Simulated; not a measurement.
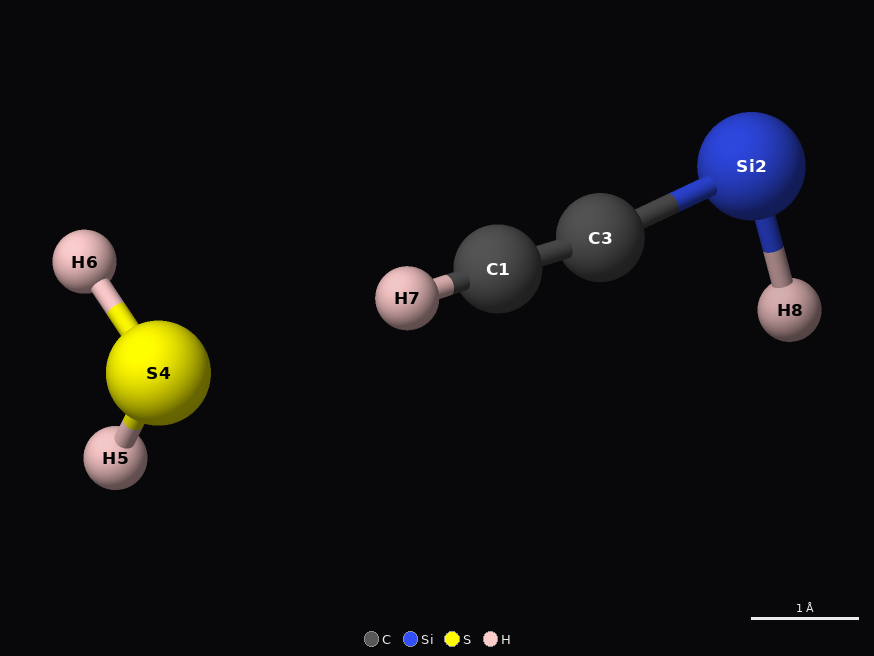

Computed geometry: PBE0-D4/def2-TZVP optimisation. No frequency run is at hand to confirm it as a minimum.

Question: How are the neighbours of atom 4 arranged?

Answer: S4 has 2 neighbours (H5 at 1.34, H6 at 1.34 Å); the arrangement is bent.

Question: Describe the coordination of atom 2.

Answer: Si2 has 2 neighbours (C3 at 1.83, H8 at 1.53 Å); the arrangement is bent.

Question: Describe the coordination of atom 3.

Answer: C3 has 2 neighbours (C1 at 1.22, Si2 at 1.83 Å); the arrangement is linear.

Question: Describe the coordination of atom 1.

Answer: C1 has 2 neighbours (C3 at 1.22, H7 at 1.07 Å); the arrangement is linear.

Time and hardware: the PBE0-D4/def2-TZVP run behind this (8 atoms in its input) needed 98 s (wall time) on 2 threads of Arm Neoverse V2. The host was shared, and the program was a development build.
